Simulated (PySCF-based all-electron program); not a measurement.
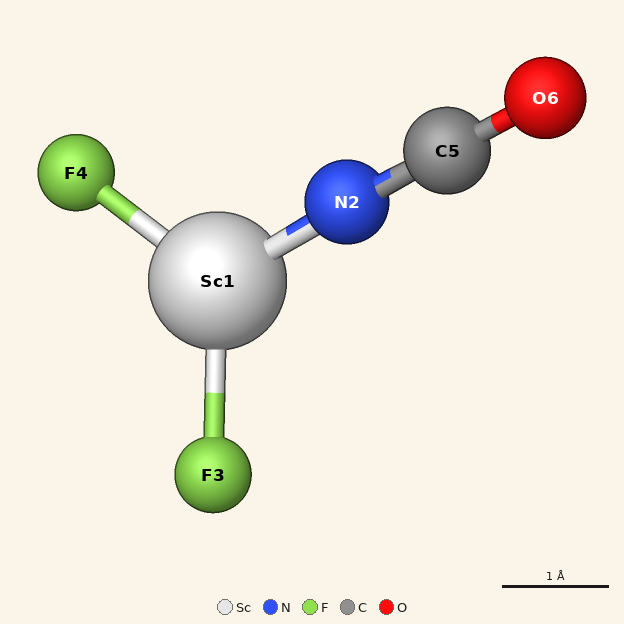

Figure drawn from computed geometries-based all-electron program.

The view is orthographic, and the bar gives the scale. Charge 0, singlet. Geometry: a fixed input geometry, not necessarily a minimum.

Reconstruct the coordinates (Å) as seen: x to the right, y up, z towards the viewer, origin at the mean of the atomic positions.

```xyz
6
CF2NOSc
Sc  -0.86  -0.49  -0.51
N    0.37   0.26   0.19
F   -0.90  -2.32  -0.44
F   -2.20   0.54  -1.23
C    1.32   0.75   0.73
O    2.26   1.25   1.26
```
